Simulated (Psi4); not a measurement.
# Single-point calculation of C2H5B

C2H5B, multiplicity 3, SMILES B[C]C, set up with ZAPT2/6-31+G*, RHF (Psi4 1.11).

The geometry comes from this level: GFN2-xTB.

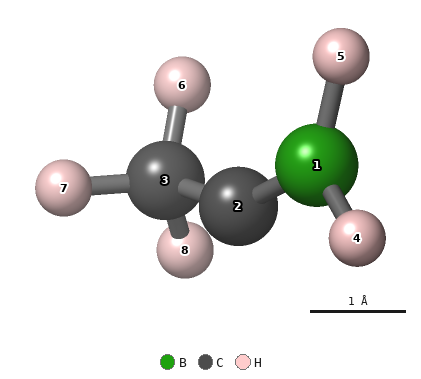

*The input geometry (ball-and-stick view, seen at a tilt; atoms are numbered from 1 in the order of the input).*

Bond lengths as drawn: B–C 1.47 Å, B–H 1.18 Å, C–C 1.44 Å and C–H 1.10 Å.

**The input (c2h5b.dat)**
```
memory 1600 MB

molecule {
  0 3
  B     -1.72817344     1.66785338    -1.79023204
  C     -0.39174023    -0.41131779    -0.54110418
  C      1.30468581    -1.37029710     1.35461238
  H     -3.07537809     1.31188567    -3.52142904
  H     -1.47676427     3.76837845    -1.06852674
  H      1.67665950    -0.00680301     2.87803399
  H      3.12025909    -1.85017416     0.48188016
  H      0.57045163    -3.10948765     2.20672768
  units bohr
}

set reference rhf
set scf_type direct
set freeze_core true

energy('zapt2/6-31+G*')
```

Hardware: 1 thread of AMD EPYC (Zen 3), 16 GiB of memory available, shared host.

Launch command:
```bash
psi4 c2h5b.dat c2h5b.out -n 1
```

**What the program printed**
```
Psi4 1.11 release

PsiException: Using `energy('zapt2')` instead of `energy('mp2')` is obsolete as of 1.7. Replace method ZAPT with method MP for RHF reference. DETCI is orders-of-magnitude inefficient for perturbation theory.

psi4.driver.p4util.exceptions.UpgradeHelper: Using `energy('zapt2')` instead of `energy('mp2')` is obsolete as of 1.7. Replace method ZAPT with method MP for RHF reference. DETCI is orders-of-magnitude inefficient for perturbation theory.

Printing out the relevant lines from the Psithon --> Python processed input file:
    """)
    core.IO.set_default_namespace("")
    core.set_global_option("REFERENCE", "rhf")
    core.set_global_option("SCF_TYPE", "direct")
    core.set_global_option("FREEZE_CORE", "true")
--> energy('zapt2/6-31+G*')

!----------------------------------------------------------------------------------!
!                                                                                  !
!  Using `energy('zapt2')` instead of `energy('mp2')` is obsolete as of 1.7.       !
!     Replace method ZAPT with method MP for RHF reference. DETCI is orders-of-    !
!     magnitude inefficient for perturbation theory.                               !
!                                                                                  !
!----------------------------------------------------------------------------------!

    Psi4 run time: 0:00:00.20
```

**Outcome**

```json
{"quantity": "outcome", "value": "refused by the program"}
```

Some settings of this run were drawn to be unusual or wrong (reference set to RHF (from ROHF)). The program refused the input: “Using `energy('zapt2')` instead of `energy('mp2')` is obsolete as of 1.7. Replace method ZAPT with method MP for RHF reference. DETCI is orders-of- magnitude inefficient for perturbation theory.”

The Psi4 run behind this (8 atoms in its input) lasted 2.4 s of wall time on one thread of AMD EPYC 7R43 (Zen 3). The machine was shared with other jobs.
